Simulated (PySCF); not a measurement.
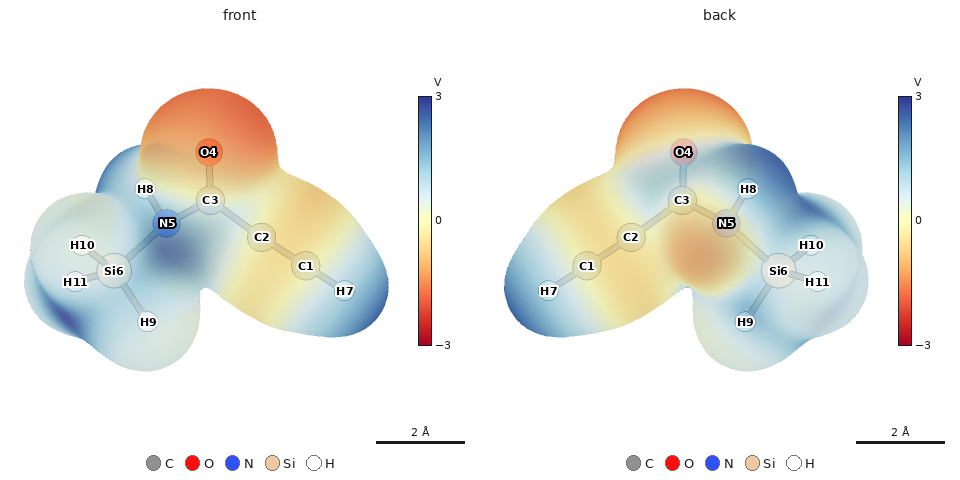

C3H5NOSi (SMILES C#CC(=O)N[SiH3]). The molecular electrostatic potential painted on the density surface at 0.004 e/bohr³, seen from the front and from behind; the colour scale runs from red (negative) to blue (positive).

Geometry: GFN2-xTB, dihedral held.

The calculation used PBE0/pcSseg-1, SCF density, gas phase, non-relativistic in PySCF.

The calculation's input:

```
{"job": {"kind": "nmr", "xc": "PBE0", "basis": "pcSseg-1", "pop": false}, "charge": 0, "multiplicity": 1}
C      3.126138     0.264539     0.107934
C      1.967186     0.084716     0.362526
C      0.581168    -0.073198     0.726180
O      0.210605    -0.244481     1.862084
N     -0.273354     0.192290    -0.342200
Si    -0.746806    -1.106591    -1.418937
H      4.136956     0.436385    -0.121948
H     -1.121603     0.601156     0.047019
H      0.499497    -1.537259    -2.044391
H     -1.390854    -2.227876    -0.730222
H     -1.678991    -0.445868    -2.326173
```

Command:

```sh
OMP_NUM_THREADS=1 python probes_run.py task.json out
```

> Where is the surface potential most negative and most positive?

The most negative region (about −1.9 V, or −44 kcal/mol for a unit charge) lies over O4, the most positive (about +2.7 V, or +62 kcal/mol for a unit charge) over Si6. O4 is a likely acceptor of a hydrogen bond.

> How polar is the molecule by this calculation?

Its dipole moment is 2.56 D.

The PBE0/pcSseg-1 NMR shielding run behind this (11 atoms in its input) took 18 s on one thread of Intel Xeon Platinum 8488C, with a peak memory of 0.64 GiB. The host was shared with other jobs.
